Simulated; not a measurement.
Run report: AlBH4Cl2O, geometry relaxation

AlBH4Cl2O, computed with RKS r2SCANh-D4/cc-pVDZ.

The input holds or restrains some coordinates. It belongs to a series of runs on one base structure; here: pulled along the bonds that form and break, towards end B. Figures and captions count atoms from 1; the log counts them from 0 in places.

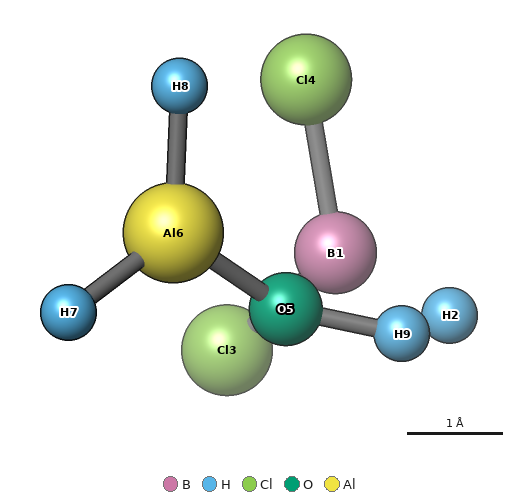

*The structure as given in the input (ball-and-stick view, seen at a tilt; atoms are numbered from 1 in the order of the input). Sticks mark near contacts.*

The input:
```yaml
crystal:
  periodic: [false, false, false]
  atoms:
    - { symbol: B, position_ang: [0.0, 0.0, 0.0] }
    - { symbol: H, position_ang: [0.0, 0.0, 1.54] }
    - { symbol: Cl, position_ang: [1.6108, 0.0, -0.93] }
    - { symbol: Cl, position_ang: [-1.6108, 0.0, -0.93] }
    - { symbol: O, position_ang: [0.0715, -1.6212, 0.5392] }
    - { symbol: Al, position_ang: [-0.7444, -2.995, -0.2453] }
    - { symbol: H, position_ang: [0.0056, -4.3518, -0.419] }
    - { symbol: H, position_ang: [-2.2093, -2.8421, -0.7592] }
    - { symbol: H, position_ang: [0.0379, -0.8605, 1.537] }
basis:
  gaussian: { orbitals: cc-pVDZ }
hamiltonian:
  xc: r2scanh
  dispersion: d4
relax:
  f_tol: 0.15
  max_steps: 25
  restrain:
    - { distance: [0, 4], at: 1.41, k: 30.0 }
    - { distance: [8, 1], at: 0.66, k: 30.0 }
    - { distance: [0, 1], at: 2.39, k: 30.0 }
    - { distance: [8, 4], at: 2.21, k: 30.0 }
```

Machine: 4 threads of Arm Neoverse V1, 24 GiB of memory available, shared host.

Command:
```bash
dft run input.yaml --threads 4 --pin off --max-ram 5120MiB --backend cpu --events-out ev --progress --plain --runs-dir out
```

What the program printed:
```
The last accepted step is kept in [file] (removed where the run ends without a failure and the disk answers)
Engine: dft, aarch64-unknown-linux-gnu
Functional definition: r2SCANh
  parameter a = 0.1
  parameter k0 = 0.174
  parameter k1 = 0.065
  parameter a1 = 4.9479
  exchange = (1 - a)*r2scan_x(k0 = k0, k1 = k1, a1 = a1) + a*exact_x
  correlation = r2scan_c
1122 factors; integrals over basis functions are off by at most 5.1e-4 eV
mean field evaluation 1: about -34422.2388 eV, gradient 5.1e1 eV
mean field evaluation 2: about -34389.4829 eV, gradient 1.3e2 eV
mean field evaluation 4: about -34427.0320 eV, gradient 4.5e0 eV
mean field evaluation 8: about -34427.1082 eV, gradient 8.0e-2 eV
mean field evaluation 16: about -34427.1082 eV, gradient 6.7e-5 eV
mean field -34427.10820816 eV, -1265.1728911179 hartree, gradient 6.7e-5 eV, S^2 0.000000; 0 other end points of the search recorded, 0 dependent functions left out
the calculation of the forces begins
reference -34427.10821967 eV, -1265.1728915409 hartree; 32, 32 occupied and 70, 70 virtual orbitals, 1122 factors
relax step   1: F+E_penalty+E_count = -34427.17219059 eV  Δ(F+E_penalty+E_count) = +0.000e0 eV  max|allowed force component| = 4.314e0 eV/Å  E_restraint = 26.47177925 eV  max|allowed force component, restraints' pulls added| = 2.551e1 eV/Å  Δτ_max = 0.0000 Å  (26 SCF iters, accepted)
  distance B 0 - O 4 = 1.7100 Å
  distance H 8 - H 1 = 0.8613 Å
  distance B 0 - H 1 = 1.5400 Å
  distance H 8 - O 4 = 1.2551 Å
these checks for a lower state are left out or cut short: starts, cluster_reference, orbital_swaps, neighbouring_geometries, increment
1122 factors; integrals over basis functions are off by at most 1.1e-3 eV
mean field -34427.70097040 eV, -1265.1946747283 hartree, gradient 5.2e-6 eV, S^2 0.000000; 0 other end points of the search recorded, 0 dependent functions left out
[... from here on the field's lines of each further geometry are left out, up to the last ...]
relax step   2: F+E_penalty+E_count = -34427.76600752 eV  Δ(F+E_penalty+E_count) = -5.938e-1 eV  max|allowed force component| = 6.140e0 eV/Å  E_restraint = 11.26566361 eV  max|allowed force component, restraints' pulls added| = 1.915e1 eV/Å  Δτ_max = 0.1949 Å  (36 SCF iters, accepted)
relax step   3: F+E_penalty+E_count = -34429.06535854 eV  Δ(F+E_penalty+E_count) = -1.299e0 eV  max|allowed force component| = 5.542e0 eV/Å  E_restraint = 2.65564985 eV  max|allowed force component, restraints' pulls added| = 9.431e0 eV/Å  Δτ_max = 0.1950 Å  (34 SCF iters, accepted)
relax step   4: F+E_penalty+E_count = -34430.09101452 eV  Δ(F+E_penalty+E_count) = -1.026e0 eV  max|allowed force component| = 2.235e0 eV/Å  E_restraint = 0.20118605 eV  max|allowed force component, restraints' pulls added| = 2.420e0 eV/Å  Δτ_max = 0.1946 Å  (33 SCF iters, accepted)
relax step   5: F+E_penalty+E_count = -34430.55043619 eV  Δ(F+E_penalty+E_count) = -4.594e-1 eV  max|allowed force component| = 1.925e0 eV/Å  E_restraint = 0.09241926 eV  max|allowed force component, restraints' pulls added| = 1.270e0 eV/Å  Δτ_max = 0.1947 Å  (28 SCF iters, accepted)
relax step   6: F+E_penalty+E_count = -34430.65046317 eV  Δ(F+E_penalty+E_count) = -1.000e-1 eV  max|allowed force component| = 1.565e0 eV/Å  E_restraint = 0.11334514 eV  max|allowed force component, restraints' pulls added| = 1.209e0 eV/Å  Δτ_max = 0.1855 Å  (28 SCF iters, accepted)
relax step   7: F+E_penalty+E_count = -34430.67335114 eV  Δ(F+E_penalty+E_count) = -2.289e-2 eV  max|allowed force component| = 1.518e0 eV/Å  E_restraint = 0.08997169 eV  max|allowed force component, restraints' pulls added| = 4.187e-1 eV/Å  Δτ_max = 0.1255 Å  (28 SCF iters, accepted)
relax step   8: F+E_penalty+E_count = -34430.69558809 eV  Δ(F+E_penalty+E_count) = -2.224e-2 eV  max|allowed force component| = 1.698e0 eV/Å  E_restraint = 0.07875660 eV  max|allowed force component, restraints' pulls added| = 1.944e-1 eV/Å  Δτ_max = 0.1998 Å  (27 SCF iters, accepted)
relax step   9: F+E_penalty+E_count = -34430.69217576 eV  Δ(F+E_penalty+E_count) = +3.412e-3 eV  max|allowed force component| = 1.656e0 eV/Å  E_restraint = 0.07548051 eV  max|allowed force component, restraints' pulls added| = 4.687e-1 eV/Å  Δτ_max = 0.1946 Å  (27 SCF iters, rejected (line search))
relax step  10: F+E_penalty+E_count = -34430.70465143 eV  Δ(F+E_penalty+E_count) = -9.063e-3 eV  max|allowed force component| = 1.696e0 eV/Å  E_restraint = 0.07739994 eV  max|allowed force component, restraints' pulls added| = 8.732e-2 eV/Å  Δτ_max = 0.0972 Å  (28 SCF iters, accepted)
relax step  11: F+E_penalty+E_count = -34430.70969334 eV  Δ(F+E_penalty+E_count) = -5.042e-3 eV  max|allowed force component| = 1.679e0 eV/Å  E_restraint = 0.07779147 eV  max|allowed force component, restraints' pulls added| = 1.321e-1 eV/Å  Δτ_max = 0.0993 Å  (28 SCF iters, accepted)
relax step  12: F+E_penalty+E_count = -34430.71853038 eV  Δ(F+E_penalty+E_count) = -8.837e-3 eV  max|allowed force component| = 1.499e0 eV/Å  E_restraint = 0.08527027 eV  max|allowed force component, restraints' pulls added| = 3.263e-1 eV/Å  Δτ_max = 0.1479 Å  (29 SCF iters, accepted)
relax step  13: F+E_penalty+E_count = -34430.72892194 eV  Δ(F+E_penalty+E_count) = -1.039e-2 eV  max|allowed force component| = 1.673e0 eV/Å  E_restraint = 0.07879526 eV  max|allowed force component, restraints' pulls added| = 1.060e-1 eV/Å  Δτ_max = 0.2000 Å  (28 SCF iters, accepted)
relax step  14: F+E_penalty+E_count = -34430.73702831 eV  Δ(F+E_penalty+E_count) = -8.106e-3 eV  max|allowed force component| = 1.664e0 eV/Å  E_restraint = 0.08200561 eV  max|allowed force component, restraints' pulls added| = 2.094e-1 eV/Å  Δτ_max = 0.1729 Å  (28 SCF iters, accepted)
relax step  15: F+E_penalty+E_count = -34430.73932037 eV  Δ(F+E_penalty+E_count) = -2.292e-3 eV  max|allowed force component| = 1.672e0 eV/Å  E_restraint = 0.08087351 eV  max|allowed force component, restraints' pulls added| = 2.513e-1 eV/Å  Δτ_max = 0.0957 Å  (28 SCF iters, accepted)
the calculation of the forces begins
reference -34430.68204190 eV, -1265.3042270855 hartree; 32, 32 occupied and 70, 70 virtual orbitals, 1122 factors
relax step  16: F+E_penalty+E_count = -34430.74443345 eV  Δ(F+E_penalty+E_count) = -5.113e-3 eV  max|allowed force component| = 1.675e0 eV/Å  E_restraint = 0.07734144 eV  max|allowed force component, restraints' pulls added| = 1.141e-1 eV/Å  Δτ_max = 0.1353 Å  (28 SCF iters, accepted)
  distance B 0 - O 4 = 1.3673 Å
  distance H 8 - H 1 = 0.7162 Å
  distance B 0 - H 1 = 2.3986 Å
  distance H 8 - O 4 = 2.2202 Å
1122 factors; integrals over basis functions are off by at most 6.4e-4 eV
mean field evaluation 128: about -34406.5937 eV, gradient 1.1e2 eV
```

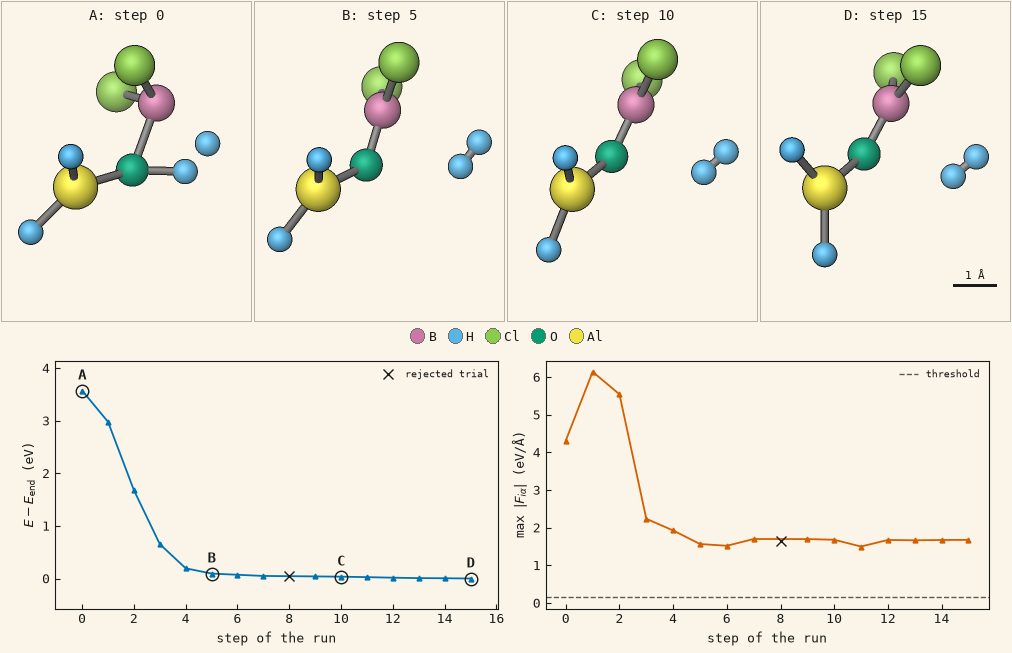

*Frames of the restrained relaxation (ball-and-stick view, seen at an oblique angle) above the curves, on which the letters mark them (the first geometry is step 0 here and step 1 in the log).*

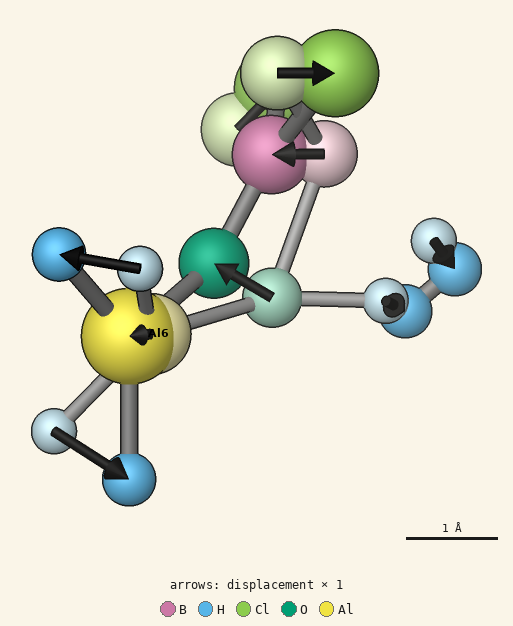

*Start (faint) and end (solid) with the displacements as black arrows, at true length (ball-and-stick view, seen at an oblique angle). The two geometries are laid on each other by the best rigid fit.*

The largest move after the best rigid fit is that of H7, 1.08 Å. By element the largest moves are H 1.08 Å, O 0.74 Å, Cl 0.64 Å, B 0.59 Å, Al 0.28 Å. Among the contacts that change: O5–H9 1.255 → 2.220 Å, B1–O5 1.710 → 1.367 Å, H2–H9 0.861 → 0.716 Å, B1–Cl3 1.860 → 1.762 Å. Among the angles that change: Cl3–B1–O5 97.0° → 121.0°, Cl4–B1–O5 101.2° → 120.4°, B1–O5–Al6 125.0° → 138.7°. Over 15 geometry steps the energy falls by 3.572 eV. Largest force component: 4.3 eV/Å at the start, 1.7 eV/Å at the end. The line search rejected the trial step at point 8 (counted from 0) and went back. (Atoms are counted from 1 in the order of the input.)

```
mean field -34430.68203019 eV, -1265.3042266551 hartree, gradient 2.4e-5 eV, S^2 0.000000; 1 other end points of the search recorded, 0 dependent functions left out
the calculation of the forces begins
reference -34430.68204190 eV, -1265.3042270855 hartree; 32, 32 occupied and 70, 70 virtual orbitals, 1122 factors
Total energy: -34430.74444517 eV, -1265.3065203631 hartree
Atom 0 at    -0.039377    -0.383125    -0.449222 Å, force     0.007925    -1.404538    -0.008372 eV/Å
Atom 1 at     0.273410    -0.046376     1.904903 Å, force    -0.234005     1.675350     0.602338 eV/Å
Atom 2 at     1.365578     0.586661    -0.886312 Å, force     0.010467    -0.002741     0.000745 eV/Å
Atom 3 at    -1.635999     0.400989    -0.413292 Å, force     0.010999     0.018448    -0.001477 eV/Å
Atom 4 at     0.079115    -1.722919    -0.203249 Å, force    -0.131062     1.192595    -0.538696 eV/Å
Atom 5 at    -0.864366    -3.188696    -0.404818 Å, force     0.018898     0.025551    -0.004822 eV/Å
Atom 6 at    -0.445976    -4.361500     0.561448 Å, force    -0.011132    -0.004254     0.008931 eV/Å
Atom 7 at    -1.961125    -3.217158    -1.539056 Å, force     0.003731    -0.005396    -0.005111 eV/Å
Atom 8 at     0.390041    -0.738476     1.762299 Å, force     0.324180    -1.495015    -0.053535 eV/Å
Dipole moment:    -0.142575    -0.453920     0.040564 e Å
```

Trajectory as extended XYZ (Å, eV, eV/Å), 12 of the 16 frames kept, from step=1 to step=16:
```
9
Properties=species:S:1:pos:R:3:forces:R:3 step=1 energy=-34427.17219
B     0.0000    0.0000    0.0000    0.3348  -4.2950   0.3890
H     0.0000    0.0000    1.5400   -0.1384   4.3136  -0.7129
Cl    1.6108    0.0000   -0.9300   -1.3107   1.2140   0.7945
Cl   -1.6108    0.0000   -0.9300    1.2893   1.2704   0.8388
O     0.0715   -1.6212    0.5392   -0.2434   0.1195   0.1007
Al   -0.7444   -2.9950   -0.2453   -0.0326   0.1822   0.0041
H     0.0056   -4.3518   -0.4190    0.3307  -0.2088   0.1232
H    -2.2093   -2.8421   -0.7592   -0.2866  -0.0606   0.0113
H     0.0379   -0.8605    1.5370    0.0568  -2.5354  -1.5487
9
Properties=species:S:1:pos:R:3:forces:R:3 step=2 energy=-34427.76601
B     0.0052   -0.1238   -0.1363    0.2860  -6.1396  -0.4622
H    -0.0004    0.0307    1.7325   -0.0600   1.8526   0.5554
Cl    1.6183    0.0179   -0.9390   -0.9750   1.4687   0.6048
Cl   -1.6157    0.0184   -0.9364    1.0474   1.4841   0.7002
O     0.0825   -1.6468    0.3922   -0.2154   1.7387  -1.1134
Al   -0.7582   -3.0176   -0.2623    0.0667   0.0564  -0.1990
H     0.0112   -4.3576   -0.4179    0.2804  -0.3854   0.1474
H    -2.2166   -2.8437   -0.7602   -0.4910  -0.0919  -0.0664
H     0.0350   -0.7481    1.6601    0.0608   0.0165  -0.1668
9
Properties=species:S:1:pos:R:3:forces:R:3 step=4 energy=-34430.09101
B     0.0219   -0.4293   -0.3774    0.2647  -1.7618  -0.8945
H    -0.0044    0.1163    1.9372   -0.1075   2.2352   0.3083
Cl    1.6180    0.1058   -0.9329   -0.3379   1.1286   0.0049
Cl   -1.5986    0.0967   -0.9168    0.5694   0.8969   0.1792
O     0.0993   -1.6773    0.1285    0.5050   1.0462   0.5842
Al   -0.7790   -3.0572   -0.2900   -0.7993  -1.3185  -0.6668
H     0.0232   -4.3814   -0.4082    0.2124  -0.3524   0.1880
H    -2.2447   -2.8528   -0.7615   -0.4175  -0.1171   0.0268
H     0.0256   -0.5913    1.9538    0.1107  -1.7571   0.2699
9
Properties=species:S:1:pos:R:3:forces:R:3 step=5 energy=-34430.55044
B     0.0452   -0.4896   -0.4683    0.3339  -1.9247   0.9005
H    -0.0104    0.1550    1.8545   -0.0725   1.1179   0.1613
Cl    1.5910    0.2609   -0.8701   -0.2296   0.2639  -0.0558
Cl   -1.5106    0.2541   -0.8435    0.1055   0.2804  -0.1059
O     0.0906   -1.7455    0.1194    0.2212   1.7679  -1.1060
Al   -0.8098   -3.1528   -0.3286   -0.2829  -0.4113  -0.2329
H     0.0328   -4.4689   -0.3741    0.0360  -0.2307   0.1041
H    -2.3017   -2.9219   -0.7503   -0.1902  -0.1262  -0.0051
H     0.0341   -0.5619    1.9937    0.0786  -0.7371   0.3397
9
Properties=species:S:1:pos:R:3:forces:R:3 step=6 energy=-34430.65046
B     0.0437   -0.5259   -0.3871    0.2559  -1.5652   0.4963
H     0.0256    0.3025    1.8751   -0.0888   1.1212   0.2027
Cl    1.5659    0.2834   -0.7688   -0.0715   0.1318  -0.0196
Cl   -1.4943    0.2624   -0.7614   -0.0281   0.1475  -0.0605
O     0.0846   -1.8105    0.1124    0.0260   1.4299  -0.9068
Al   -0.8232   -3.2114   -0.4112   -0.1420  -0.2010   0.0767
H     0.0054   -4.5465   -0.4048    0.0061  -0.0971   0.0197
H    -2.3333   -2.9991   -0.8011   -0.0524  -0.0664  -0.0523
H     0.0869   -0.4255    1.8795    0.0950  -0.9007   0.2437
9
Properties=species:S:1:pos:R:3:forces:R:3 step=8 energy=-34430.69559
B     0.0483   -0.4547   -0.4250    0.1104  -1.1739  -0.0399
H     0.0676    0.1423    1.8958   -0.1759   1.6981   0.4380
Cl    1.5312    0.4641   -0.7163   -0.0256  -0.0231   0.0373
Cl   -1.5012    0.3467   -0.7713    0.0129  -0.0224   0.0657
O     0.1156   -1.7706   -0.0616   -0.1344   1.0042  -0.6330
Al   -0.8462   -3.2123   -0.3782    0.0628  -0.0347   0.0106
H    -0.0568   -4.5586   -0.1294   -0.0419   0.0414   0.0330
H    -2.3346   -3.0625   -0.8848    0.0242   0.0076   0.0063
H     0.1375   -0.5650    1.8035    0.1676  -1.4973   0.0819
9
Properties=species:S:1:pos:R:3:forces:R:3 step=9 energy=-34430.69218 accepted=F
B     0.0556   -0.4263   -0.4910   -0.0109  -1.1092   0.4134
H     0.0463    0.0573    1.8613   -0.2573   1.6555   0.5163
Cl    1.5308    0.5305   -0.6919   -0.0977  -0.1018  -0.1277
Cl   -1.5137    0.4096   -0.6717    0.2001  -0.1683  -0.0984
O     0.1345   -1.7551   -0.1676   -0.1761   1.0470  -0.8298
Al   -0.8381   -3.2128   -0.3836    0.1288  -0.0635   0.1645
H    -0.0963   -4.5544    0.0612   -0.1123   0.2306  -0.0779
H    -2.3126   -3.0769   -0.9371    0.0589  -0.0079  -0.0325
H     0.1550   -0.6426    1.7530    0.2664  -1.4823   0.0721
9
Properties=species:S:1:pos:R:3:forces:R:3 step=11 energy=-34430.70969
B     0.0516   -0.4168   -0.4644    0.0075  -1.2846  -0.0068
H     0.0427    0.0424    1.8920   -0.2847   1.6787   0.5022
Cl    1.5260    0.5153   -0.7457   -0.0555  -0.0068   0.0198
Cl   -1.5186    0.3920   -0.7069    0.1321  -0.0571   0.0403
O     0.1325   -1.7474   -0.1536   -0.1431   1.0503  -0.6358
Al   -0.8353   -3.2020   -0.3827    0.0636   0.0063   0.1267
H    -0.0987   -4.5340    0.0609   -0.0507   0.1047  -0.0388
H    -2.3026   -3.0646   -0.9495    0.0328  -0.0112  -0.0398
H     0.1638   -0.6553    1.7827    0.2980  -1.4805   0.0323
9
Properties=species:S:1:pos:R:3:forces:R:3 step=12 energy=-34430.71853
B     0.0461   -0.3953   -0.4965   -0.0820  -1.3295   0.1382
H     0.0341   -0.0275    1.8800   -0.3567   1.4988   0.5059
Cl    1.5131    0.5466   -0.7690   -0.0570  -0.0008  -0.0313
Cl   -1.5356    0.4249   -0.6443    0.2295  -0.1167  -0.0099
O     0.1351   -1.7319   -0.2094   -0.1865   1.1056  -0.6318
Al   -0.8460   -3.1894   -0.3519    0.1301  -0.0525  -0.0238
H    -0.1289   -4.5034    0.2024   -0.1429   0.2269  -0.0520
H    -2.2641   -3.0769   -1.0502    0.0795  -0.0334   0.0502
H     0.2076   -0.7177    1.7716    0.3860  -1.2985   0.0546
9
Properties=species:S:1:pos:R:3:forces:R:3 step=13 energy=-34430.72892
B     0.0158   -0.3915   -0.4738    0.1844  -1.3127  -0.0026
H     0.1052   -0.0429    1.8981   -0.3867   1.6730   0.5741
Cl    1.4702    0.5523   -0.8097   -0.0328  -0.0096   0.0045
Cl   -1.5577    0.4157   -0.5732   -0.1060   0.0700  -0.0048
O     0.1112   -1.7272   -0.2042   -0.1194   1.1145  -0.5835
Al   -0.8569   -3.1788   -0.3845    0.0473  -0.0905   0.0516
H    -0.2108   -4.4278    0.3334   -0.0471   0.0045  -0.0065
H    -2.1930   -3.1444   -1.2245    0.0234   0.0304  -0.0178
H     0.2774   -0.7260    1.7711    0.4368  -1.4795  -0.0150
9
Properties=species:S:1:pos:R:3:forces:R:3 step=15 energy=-34430.73932
B    -0.0281   -0.3865   -0.4636    0.1711  -1.2670   0.0640
H     0.2313   -0.0415    1.8975   -0.2486   1.6723   0.5944
Cl    1.4053    0.5721   -0.8342    0.0018   0.0055  -0.0477
Cl   -1.6081    0.4180   -0.4709   -0.0898   0.0307  -0.0228
O     0.0826   -1.7229   -0.2092   -0.1380   1.1523  -0.5605
Al   -0.8664   -3.1819   -0.3959   -0.0765  -0.2513  -0.0385
H    -0.3435   -4.3889    0.4977   -0.0969   0.1319  -0.0904
H    -2.0616   -3.2046   -1.4493    0.1557   0.0222   0.1319
H     0.3497   -0.7344    1.7607    0.3213  -1.4966  -0.0304
9
Properties=species:S:1:pos:R:3:forces:R:3 step=16 energy=-34430.74443
B    -0.0394   -0.3831   -0.4492    0.0079  -1.4045  -0.0084
H     0.2734   -0.0464    1.9049   -0.2340   1.6753   0.6023
Cl    1.3656    0.5867   -0.8863    0.0105  -0.0027   0.0007
Cl   -1.6360    0.4010   -0.4133    0.0110   0.0184  -0.0015
O     0.0791   -1.7229   -0.2032   -0.1311   1.1926  -0.5387
Al   -0.8644   -3.1887   -0.4048    0.0189   0.0256  -0.0048
H    -0.4460   -4.3615    0.5614   -0.0111  -0.0043   0.0089
H    -1.9611   -3.2172   -1.5391    0.0037  -0.0054  -0.0051
H     0.3900   -0.7385    1.7623    0.3242  -1.4950  -0.0535
```

Results in brief:

```csv
quantity,value
outcome,converged under the restraints of the input
total energy,−34430.7444 eV
mean-field energy,−34430.6820 eV
"largest force (length of the vector) at the end, held atoms and coordinates included",1.796 eV/Å
wall time,56 s (CPU time 3.6 min)
peak memory,0.28 GiB
```
